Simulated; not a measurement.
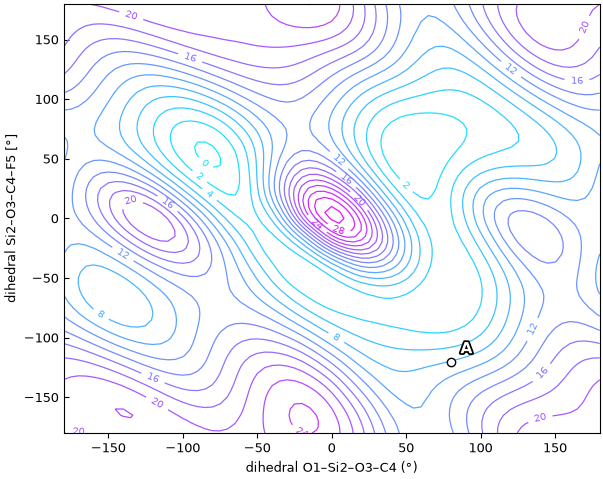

CH5FO2Si, SMILES O[SiH2]OCF. Coordinates scanned: (1) dihedral O1–Si2–O3–C4; (2) dihedral Si2–O3–C4–F5. Nothing is relaxed (all other coordinates rigid). Grid: 18 × 18 points. Points are written as (first, second). All energies are given in kJ/mol relative to the relaxed molecule at the same level. Method: RKS PBE0-D4/def2-SVP.

Drawn: contour lines labelled in kJ/mol, the point A. Between grid points the surface is interpolated.

Question: Which way does the force act at A, and how strong is it?

Answer: A, at (80°, −120°), is not a stationary point. The computed force is 0.053 kJ/mol for each degree towards smaller values of dihedral O1–Si2–O3–C4 and 0.17 kJ/mol for each degree towards larger values of dihedral Si2–O3–C4–F5.

Run time: the run behind this (10 atoms in its input) took 25 min of wall time on one thread of Arm Neoverse V2. The host was shared, so the time is rough. The program was a development build.
